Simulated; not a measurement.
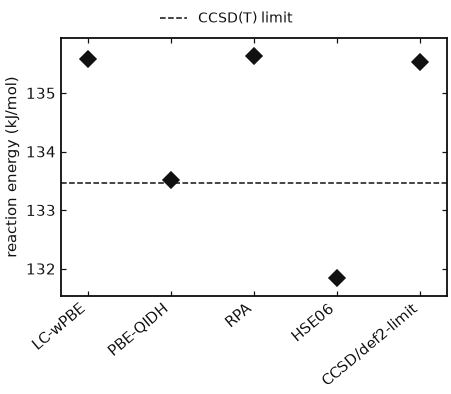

Electronic reaction energy of SiH₃S₂F (F[SiH2]SS) + CH₄ (C) → CH₆S₂Si (C[SiH2]SS) + HF (F) (SMILES in brackets) at several levels (functionals in def2-TZVPP unless a basis is named), isolated molecules at PBE0-D4 triple-zeta geometries, minima by their frequencies, no zero-point or thermal terms. The line is frozen-core CCSD(T) at the basis limit (MP2 extrapolated from triple and quadruple zeta, plus CCSD(T) less MP2 in a smaller set). PBE-QIDH and RPA hold a correlation term that converges slowly with the basis, so part of the distance to the limit is basis error. No dispersion term is added to PBE-QIDH.

What do zero-point energy and temperature add?

Answer. Zero-point change −5.0 kJ/mol; at 298.15 K and 1 bar the CCSD(T) limit plus thermal terms gives an enthalpy of reaction of 130.2 and a free energy of 127.9 kJ/mol (harmonic PBE0-D4 modes, ideal gas).

Give the values.

Answer.
```
          level  kJ/mol  less CCSD(T) limit
        LC-wPBE   135.6                 2.1
       PBE-QIDH   133.5                 0.0
            RPA   135.6                 2.2
          HSE06   131.8                −1.6
CCSD/def2-limit   135.5                 2.1
  CCSD(T) limit   133.5                 0.0
```

Note: one conformer of each flexible molecule.
